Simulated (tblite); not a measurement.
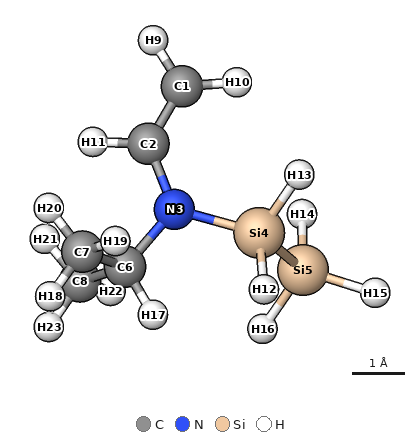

The input geometry (ball-and-stick view, seen at a tilt; atoms are numbered from 1 in the order of the input). Bond lengths as drawn: C–C 1.33 to 1.53 Å, C–H 1.07 to 1.10 Å, C–N 1.42 to 1.50 Å, H–Si 1.48 to 1.50 Å, N–Si 1.72 Å and Si–Si 2.32 Å.

Run report: C5H15NSi2, geometry relaxation (part 1 of 4)

System: C5H15NSi2, SMILES C=CN([SiH2][SiH3])C(C)C.
Method: GFN2-xTB geometry optimisation, gas phase (tblite 0.8.0).

## Input file
```
{"job": {"kind": "relax", "xc": "GFN2-xTB", "basis": "xTB"}, "charge": 0, "multiplicity": 1}
C     -0.027900     2.435900    -1.537300
C     -0.585800     1.326000    -1.052600
N     -0.107900     0.430900    -0.064500
Si     1.376600     0.551400     0.802100
Si     3.141500    -0.482600    -0.284500
C     -0.927200    -0.777300     0.289600
C     -2.263400    -0.371700     0.911500
C     -1.120500    -1.685000    -0.918800
H     -0.552200     3.003300    -2.299900
H      0.913300     2.826600    -1.199000
H     -1.553200     1.032600    -1.450700
H      1.157700    -0.093200     2.140200
H      1.667600     1.982300     1.061400
H      3.430900     0.169000    -1.604400
H      4.379300    -0.406200     0.533400
H      2.835300    -1.918200    -0.525800
H     -0.409400    -1.390100     1.048000
H     -2.809100    -1.267300     1.257800
H     -2.112000     0.284200     1.785100
H     -2.903400     0.154400     0.210900
H     -1.747500    -1.214500    -1.691400
H     -0.167700    -1.954000    -1.376000
H     -1.619800    -2.609600    -0.610300
```

The first line tells a small driver script what to run in tblite; the rest is the geometry in Å.

Launch command:
```bash
OMP_NUM_THREADS=1 python <driver script> task.json out
```

## The program's output
```
step      E/eV     max force
  0    -672.73067    1.063
  1    -672.79530    0.691
  2    -672.83802    0.591
  3    -672.86826    0.422
  4    -672.88764    0.286
  5    -672.89883    0.287
  6    -672.90736    0.269
  7    -672.91539    0.229
  8    -672.92026    0.184
  9    -672.92359    0.142
 10    -672.92650    0.143
 11    -672.92969    0.133
 12    -672.93267    0.137
 13    -672.93473    0.088
 14    -672.93592    0.070
 15    -672.93684    0.074
 16    -672.93784    0.086
 17    -672.93884    0.077
 18    -672.93968    0.056
 19    -672.94036    0.059
 20    -672.94103    0.059
 21    -672.94176    0.066
 22    -672.94245    0.060
 23    -672.94301    0.053
 24    -672.94345    0.041
 25    -672.94386    0.046
 26    -672.94428    0.042
 27    -672.94472    0.054
 28    -672.94517    0.056
 29    -672.94572    0.065
 30    -672.94642    0.066
 31    -672.94720    0.073
 32    -672.94793    0.067
 33    -672.94853    0.058
 34    -672.94912    0.061
 35    -672.94985    0.068
 36    -672.95086    0.077
 37    -672.95218    0.087
 38    -672.95378    0.100
 39    -672.95560    0.116
 40    -672.95740    0.097
 41    -672.95878    0.083
 42    -672.95960    0.060
 43    -672.96013    0.047
 44    -672.96064    0.077
 45    -672.96119    0.093
 46    -672.96163    0.067
 47    -672.96186    0.042
 48    -672.96212    0.035
 49    -672.96239    0.037
 50    -672.96266    0.043
 51    -672.96284    0.027
 52    -672.96296    0.024
 53    -672.96308    0.033
 54    -672.96329    0.044
 55    -672.96353    0.051
 56    -672.96372    0.033
 57    -672.96382    0.019
 58    -672.96390    0.026
 59    -672.96402    0.035
 60    -672.96419    0.040
 61    -672.96434    0.030
 62    -672.96444    0.021
 63    -672.96451    0.018
 64    -672.96458    0.023
 65    -672.96466    0.024
 66    -672.96473    0.017
 67    -672.96479    0.018
 68    -672.96484    0.018
 69    -672.96490    0.022
 70    -672.96496    0.018
 71    -672.96501    0.017
 72    -672.96507    0.018
 73    -672.96514    0.024
 74    -672.96522    0.027
 75    -672.96532    0.021
 76    -672.96544    0.023
 77    -672.96559    0.031
 78    -672.96580    0.039
 79    -672.96603    0.042
 80    -672.96623    0.030
 81    -672.96636    0.023
 82    -672.96646    0.025
 83    -672.96657    0.027
 84    -672.96671    0.026
 85    -672.96688    0.043
 86    -672.96708    0.050
 87    -672.96727    0.041
 88    -672.96746    0.034
 89    -672.96765    0.033
 90    -672.96785    0.035
 91    -672.96808    0.041
 92    -672.96833    0.046
 93    -672.96860    0.045
 94    -672.96887    0.041
 95    -672.96911    0.032
 96    -672.96930    0.029
 97    -672.96943    0.028
 98    -672.96954    0.025
 99    -672.96966    0.023
100    -672.96980    0.022
101    -672.96994    0.024
102    -672.97007    0.023
103    -672.97019    0.019
104    -672.97029    0.025
105    -672.97037    0.026
106    -672.97044    0.020
107    -672.97056    0.018
108    -672.97064    0.021
109    -672.97078    0.030
110    -672.97090    0.027
111    -672.97100    0.021
112    -672.97109    0.020
113    -672.97119    0.021
114    -672.97131    0.028
115    -672.97146    0.028
116    -672.97162    0.026
117    -672.97181    0.032
118    -672.97201    0.031
119    -672.97222    0.034
120    -672.97241    0.026
121    -672.97257    0.030
122    -672.97272    0.025
123    -672.97286    0.027
124    -672.97302    0.024
125    -672.97315    0.024
126    -672.97322    0.022
127    -672.97327    0.016
128    -672.97335    0.019
129    -672.97339    0.025
130    -672.97346    0.024
131    -672.97351    0.018
132    -672.97356    0.019
133    -672.97362    0.019
134    -672.97367    0.024
135    -672.97373    0.018
136    -672.97378    0.013
137    -672.97382    0.014
138    -672.97388    0.020
139    -672.97396    0.023
140    -672.97402    0.015
141    -672.97406    0.014
142    -672.97410    0.014
143    -672.97413    0.014
144    -672.97418    0.015
145    -672.97422    0.013
146    -672.97426    0.012
147    -672.97429    0.012
148    -672.97432    0.012
149    -672.97436    0.013
150    -672.97440    0.013
151    -672.97445    0.017
152    -672.97447    0.012
153    -672.97451    0.014
154    -672.97454    0.013
155    -672.97458    0.014
156    -672.97462    0.017
157    -672.97467    0.021
158    -672.97473    0.023
159    -672.97479    0.016
160    -672.97485    0.016
161    -672.97490    0.016
162    -672.97495    0.016
163    -672.97498    0.010
```

## Trajectory as extended XYZ (Å, eV, eV/Å), 35 of the 164 frames kept, from step=0 to step=163
```
23
Properties=species:S:1:pos:R:3:forces:R:3 step=0 energy=-672.73067
C    -0.0279    2.4359   -1.5373   -0.2060  -0.3490   0.1790
C    -0.5858    1.3260   -1.0526    0.0660  -0.8140   0.6810
N    -0.1079    0.4309   -0.0645   -0.9140  -0.1870  -0.2660
Si    1.3766    0.5514    0.8021    0.6840   0.2820   0.4170
Si    3.1415   -0.4826   -0.2845    0.0530   0.1050  -0.2390
C    -0.9272   -0.7773    0.2896    0.0310   0.7020  -0.4320
C    -2.2634   -0.3717    0.9115   -0.2700  -0.1100   0.5220
C    -1.1205   -1.6850   -0.9188   -0.3900  -0.1500  -0.4240
H    -0.5522    3.0033   -2.2999    0.1890  -0.1910   0.2680
H     0.9133    2.8266   -1.1990    0.0510  -0.0560  -0.0040
H    -1.5532    1.0326   -1.4507    0.1180  -0.0180   0.0610
H     1.1577   -0.0932    2.1402   -0.0420   0.2850  -0.3580
H     1.6676    1.9823    1.0614   -0.1620  -0.2210   0.0160
H     3.4309    0.1690   -1.6044   -0.0260  -0.3460   0.4460
H     4.3793   -0.4062    0.5334   -0.2640  -0.0790  -0.2590
H     2.8353   -1.9182   -0.5258    0.2030   0.2840  -0.0300
H    -0.4094   -1.3901    1.0480    0.2110   0.5520  -0.2560
H    -2.8091   -1.2673    1.2578    0.2800   0.3590  -0.1790
H    -2.1120    0.2842    1.7851    0.0660  -0.2720  -0.3880
H    -2.9034    0.1544    0.2109    0.0260   0.0360  -0.1080
H    -1.7475   -1.2145   -1.6914    0.2380  -0.1120   0.2830
H    -0.1677   -1.9540   -1.3760   -0.0280   0.1130   0.1070
H    -1.6198   -2.6096   -0.6103    0.0880   0.1860  -0.0380
23
Properties=species:S:1:pos:R:3:forces:R:3 step=5 energy=-672.89883
C    -0.0320    2.3897   -1.4998    0.0320  -0.0300   0.0260
C    -0.5891    1.2822   -1.0161    0.0060   0.0850  -0.0240
N    -0.1227    0.4199   -0.0412   -0.1290   0.0480  -0.1120
Si    1.3984    0.5667    0.8000   -0.0670   0.0930  -0.0400
Si    3.1328   -0.4740   -0.2907   -0.0500   0.0250   0.0230
C    -0.9427   -0.7502    0.2638    0.1130   0.0420   0.0370
C    -2.2730   -0.3664    0.9069   -0.0380   0.0160   0.0260
C    -1.1328   -1.6818   -0.9313   -0.0310   0.0380  -0.0690
H    -0.5353    2.9639   -2.2591   -0.0850  -0.1110   0.0260
H     0.9095    2.8017   -1.1946    0.1570  -0.1550   0.1840
H    -1.5497    1.0165   -1.4398   -0.0230  -0.1590   0.1130
H     1.1490   -0.0594    2.1082   -0.0420   0.0470   0.0480
H     1.6471    1.9810    1.0690   -0.0700   0.1100   0.0240
H     3.4358    0.1365   -1.5787    0.0660   0.0080  -0.1700
H     4.3563   -0.4167    0.5051    0.0880  -0.0160   0.0330
H     2.8614   -1.8911   -0.5337    0.0300  -0.1110  -0.0620
H    -0.3821   -1.3132    1.0079    0.1210  -0.1120   0.1650
H    -2.7939   -1.2587    1.2480    0.0010   0.0010  -0.0540
H    -2.0981    0.2746    1.7685    0.0240   0.0330  -0.0450
H    -2.9074    0.1605    0.2030   -0.0860   0.0590  -0.0370
H    -1.7463   -1.2141   -1.6952   -0.0300  -0.0160  -0.0750
H    -0.1697   -1.9396   -1.3663    0.0160   0.0410  -0.0100
H    -1.6202   -2.6007   -0.6093   -0.0050   0.0640  -0.0060
23
Properties=species:S:1:pos:R:3:forces:R:3 step=10 energy=-672.92650
C    -0.0225    2.3751   -1.4859   -0.0280  -0.0380  -0.0070
C    -0.5981    1.2764   -1.0100    0.0010  -0.0350   0.0130
N    -0.1299    0.4224   -0.0386    0.1190  -0.0030   0.0790
Si    1.3916    0.5907    0.7961    0.0560  -0.0440  -0.0450
Si    3.1305   -0.4700   -0.2995   -0.0140  -0.0020   0.0280
C    -0.9381   -0.7476    0.2666   -0.0080  -0.0390   0.0120
C    -2.2756   -0.3607    0.9007    0.0430  -0.0030  -0.0310
C    -1.1341   -1.6707   -0.9387    0.0420   0.0120   0.0460
H    -0.5408    2.9367   -2.2431    0.1040   0.0620   0.0110
H     0.9310    2.7535   -1.1569   -0.0930  -0.0950  -0.0150
H    -1.5571    0.9838   -1.4167   -0.0300   0.0380  -0.0120
H     1.1370   -0.0340    2.1059   -0.0090   0.0430   0.0350
H     1.6222    2.0074    1.0761   -0.0490   0.0770   0.0030
H     3.4496    0.1229   -1.5990    0.0230  -0.0080  -0.0570
H     4.3608   -0.4228    0.4995   -0.0230   0.0050  -0.0210
H     2.8766   -1.8980   -0.5487    0.0030   0.0370  -0.0140
H    -0.3643   -1.3076    1.0158   -0.1190  -0.0380  -0.0470
H    -2.7923   -1.2555    1.2345   -0.0480  -0.0220   0.0240
H    -2.0930    0.2822    1.7569   -0.0270   0.0390   0.0390
H    -2.9176    0.1685    0.2002    0.0390  -0.0080  -0.0080
H    -1.7501   -1.2149   -1.7094    0.0130   0.0470   0.0150
H    -0.1687   -1.9259   -1.3692    0.0160   0.0070  -0.0370
H    -1.6221   -2.5850   -0.6120   -0.0100  -0.0350  -0.0110
23
Properties=species:S:1:pos:R:3:forces:R:3 step=14 energy=-672.93592
C    -0.0261    2.3596   -1.4831    0.0200  -0.0200   0.0120
C    -0.6032    1.2646   -1.0040   -0.0090  -0.0090   0.0010
N    -0.1217    0.4188   -0.0293   -0.0550  -0.0300  -0.0310
Si    1.4028    0.6014    0.7973   -0.0450   0.0140   0.0040
Si    3.1333   -0.4670   -0.3088   -0.0150   0.0390  -0.0070
C    -0.9359   -0.7497    0.2700   -0.0050  -0.0170   0.0180
C    -2.2734   -0.3593    0.9002   -0.0370   0.0090   0.0090
C    -1.1292   -1.6665   -0.9390   -0.0190  -0.0090  -0.0260
H    -0.5221    2.9423   -2.2384    0.0410  -0.0010   0.0170
H     0.9283    2.7121   -1.1399    0.0420   0.0140  -0.0220
H    -1.5659    0.9774   -1.4065   -0.0080   0.0010   0.0240
H     1.1312   -0.0115    2.1117    0.0380   0.0300   0.0020
H     1.5986    2.0307    1.0776   -0.0140  -0.0470  -0.0250
H     3.4595    0.1128   -1.6163    0.0000  -0.0070   0.0030
H     4.3594   -0.4235    0.4939    0.0140   0.0140  -0.0080
H     2.8824   -1.8946   -0.5588   -0.0230   0.0210  -0.0040
H    -0.3809   -1.3229    1.0174    0.0340  -0.0340   0.0490
H    -2.7991   -1.2520    1.2314    0.0070   0.0190   0.0260
H    -2.0987    0.2905    1.7550   -0.0030  -0.0280   0.0070
H    -2.9112    0.1692    0.1975    0.0050   0.0180  -0.0520
H    -1.7451   -1.2060   -1.7071   -0.0030   0.0470   0.0080
H    -0.1661   -1.9180   -1.3784    0.0040  -0.0030   0.0170
H    -1.6218   -2.5815   -0.6179    0.0300  -0.0190  -0.0230
23
Properties=species:S:1:pos:R:3:forces:R:3 step=19 energy=-672.94036
C    -0.0184    2.3473   -1.4783    0.0250   0.0000   0.0000
C    -0.6075    1.2572   -1.0006    0.0150   0.0140   0.0060
N    -0.1276    0.4075   -0.0283    0.0190   0.0220   0.0130
Si    1.3952    0.6050    0.7954    0.0210  -0.0290  -0.0210
Si    3.1310   -0.4557   -0.3133   -0.0150   0.0000   0.0210
C    -0.9393   -0.7602    0.2774    0.0070   0.0090  -0.0080
C    -2.2779   -0.3585    0.8992    0.0130  -0.0260   0.0060
C    -1.1295   -1.6660   -0.9406    0.0070  -0.0110   0.0200
H    -0.5013    2.9437   -2.2313   -0.0120  -0.0370   0.0130
H     0.9407    2.6934   -1.1388    0.0220  -0.0340  -0.0060
H    -1.5752    0.9767   -1.3961    0.0110   0.0350  -0.0010
H     1.1405    0.0078    2.1175    0.0120  -0.0160   0.0260
H     1.5826    2.0327    1.0700   -0.0020   0.0230  -0.0190
H     3.4641    0.1075   -1.6245   -0.0040   0.0300  -0.0150
H     4.3601   -0.4182    0.4867   -0.0070   0.0210  -0.0100
H     2.8767   -1.8829   -0.5640   -0.0250   0.0130   0.0070
H    -0.3841   -1.3355    1.0271   -0.0170   0.0270  -0.0170
H    -2.8056   -1.2458    1.2372   -0.0550  -0.0180  -0.0110
H    -2.1034    0.2886    1.7557    0.0020   0.0220  -0.0140
H    -2.9039    0.1718    0.1851    0.0050  -0.0220   0.0290
H    -1.7424   -1.1889   -1.7017    0.0040  -0.0230   0.0120
H    -0.1643   -1.9130   -1.3782    0.0060   0.0230  -0.0010
H    -1.6153   -2.5875   -0.6309   -0.0330  -0.0230  -0.0300
23
Properties=species:S:1:pos:R:3:forces:R:3 step=24 energy=-672.94345
C    -0.0039    2.3369   -1.4752    0.0050  -0.0110  -0.0090
C    -0.6052    1.2554   -0.9947    0.0100  -0.0100   0.0190
N    -0.1305    0.4023   -0.0234   -0.0030  -0.0220   0.0310
Si    1.3938    0.6037    0.7956   -0.0030   0.0190   0.0360
Si    3.1277   -0.4457   -0.3170    0.0170  -0.0040  -0.0290
C    -0.9422   -0.7666    0.2817   -0.0210  -0.0180   0.0110
C    -2.2815   -0.3646    0.9016   -0.0140   0.0160  -0.0140
C    -1.1291   -1.6697   -0.9389    0.0000   0.0160  -0.0120
H    -0.4899    2.9342   -2.2241    0.0080   0.0120  -0.0170
H     0.9617    2.6694   -1.1421    0.0200  -0.0150  -0.0220
H    -1.5777    0.9894   -1.3879    0.0010   0.0150   0.0110
H     1.1536    0.0171    2.1272    0.0010  -0.0120  -0.0140
H     1.5704    2.0364    1.0560    0.0040   0.0070  -0.0030
H     3.4638    0.1141   -1.6308   -0.0200   0.0210   0.0130
H     4.3591   -0.4058    0.4785   -0.0030   0.0110  -0.0030
H     2.8621   -1.8705   -0.5648   -0.0080  -0.0060   0.0020
H    -0.3873   -1.3379    1.0326    0.0080  -0.0100   0.0070
H    -2.8248   -1.2449    1.2378    0.0310   0.0070  -0.0050
H    -2.1060    0.2912    1.7517   -0.0080  -0.0220   0.0090
H    -2.8993    0.1672    0.1831   -0.0330   0.0040  -0.0070
H    -1.7400   -1.1836   -1.6949   -0.0090  -0.0110  -0.0260
H    -0.1609   -1.9034   -1.3772   -0.0040  -0.0140   0.0010
H    -1.6186   -2.5975   -0.6502    0.0220   0.0270   0.0190
23
Properties=species:S:1:pos:R:3:forces:R:3 step=29 energy=-672.94572
C     0.0114    2.3231   -1.4761    0.0160  -0.0040  -0.0050
C    -0.5998    1.2521   -0.9833   -0.0090   0.0220  -0.0180
N    -0.1322    0.3968   -0.0098    0.0010   0.0490  -0.0360
Si    1.3949    0.6068    0.8031    0.0020   0.0010  -0.0170
Si    3.1258   -0.4384   -0.3244   -0.0330   0.0210   0.0270
C    -0.9476   -0.7720    0.2862    0.0280   0.0530  -0.0240
C    -2.2887   -0.3657    0.8990   -0.0020  -0.0150   0.0170
C    -1.1289   -1.6671   -0.9412   -0.0010  -0.0110  -0.0020
H    -0.4751    2.9268   -2.2215    0.0270  -0.0250   0.0130
H     0.9861    2.6420   -1.1561    0.0140  -0.0050  -0.0270
H    -1.5783    1.0043   -1.3733   -0.0080  -0.0240   0.0420
H     1.1633    0.0170    2.1332   -0.0030  -0.0060   0.0050
H     1.5622    2.0448    1.0456    0.0010  -0.0250   0.0240
H     3.4550    0.1307   -1.6348   -0.0170   0.0060  -0.0050
H     4.3575   -0.3916    0.4698    0.0090  -0.0070  -0.0090
H     2.8484   -1.8627   -0.5654    0.0190   0.0080  -0.0120
H    -0.3922   -1.3445    1.0375   -0.0430  -0.0110  -0.0120
H    -2.8303   -1.2451    1.2363   -0.0070  -0.0340   0.0000
H    -2.1127    0.2860    1.7518   -0.0160   0.0090  -0.0010
H    -2.9089    0.1647    0.1805    0.0110  -0.0020   0.0070
H    -1.7406   -1.1844   -1.6997    0.0140   0.0100   0.0090
H    -0.1596   -1.9002   -1.3769    0.0070   0.0060  -0.0050
H    -1.6145   -2.5966   -0.6559   -0.0100  -0.0150   0.0260
```

The GFN2-xTB geometry optimisation behind this (23 atoms in its input) took 2.5 s (wall time) on one thread of Arm Neoverse N1, with a peak memory of 0.18 GiB. The host was shared with other jobs, which can slow a run.
